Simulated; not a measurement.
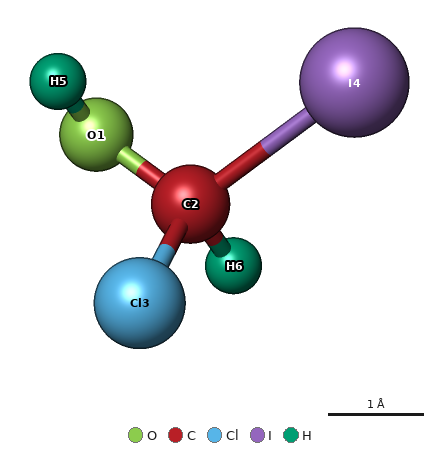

This is the input geometry for a relaxation of CH$_{2}$ClIO. A ball-and-stick model, seen at a tilt.

The start comes from PBE-D4/def2-SVP.

All numbers below come from RKS PBE0-D4/def2-TZVP.

Input file:
```yaml
crystal:
  periodic: [false, false, false]
  atoms:
    - {symbol: O, position_ang: [0.214772, 1.073612, -0.489985]}
    - {symbol: C, position_ang: [-0.285416, -0.003249, 0.149281]}
    - {symbol: Cl, position_ang: [0.524056, -0.354850, 1.722051]}
    - {symbol: I, position_ang: [-0.223401, -1.862750, -1.128176]}
    - {symbol: H, position_ang: [1.173826, 0.938557, -0.640617]}
    - {symbol: H, position_ang: [-1.361837, 0.144679, 0.341345]}
basis:
  gaussian: {orbitals: def2-TZVP}
hamiltonian: {xc: pbe0, dispersion: d4}
relax: {f_tol: 0.005, max_steps: 150}
```

What does the optimiser find from here?

Over 6 geometry steps the energy falls by 4.59 kJ/mol. The largest force component goes from 0.68 to 0.0046 eV/Å. The atom that moves furthest after the best rigid fit is I4 (0.056 Å). Largest moves by element: I 0.056 Å, Cl 0.026 Å, H 0.023 Å, C 0.020 Å, O 0.017 Å. Some distances before and after: C2–I4 2.257 → 2.183 Å, C2–Cl3 1.803 → 1.780 Å, C2–H6 1.103 → 1.085 Å, O1–H5 0.980 → 0.965 Å.

Final geometry:

```xyz
6

O     0.2195    1.0612   -0.4794
C    -0.2862   -0.0230    0.1454
Cl    0.5051   -0.3580    1.7042
I    -0.2147   -1.8155   -1.0993
H     1.1588    0.9297   -0.6563
H    -1.3406    0.1416    0.3393
```

After the run, drawn alike:

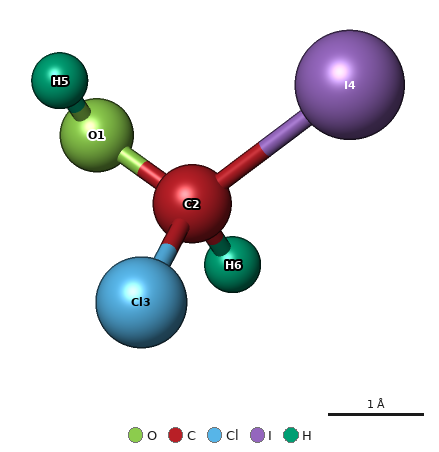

A run of the PBE0-D4/def2-TZVP relaxation behind this (6 atoms in its input) took 36 s on 2 threads of Arm Neoverse V1. The command was `dft run in.yaml --threads 2 --pin off --events-out ev --progress --plain --max-ram 4352MiB`. The host was shared, and the program was a development build.
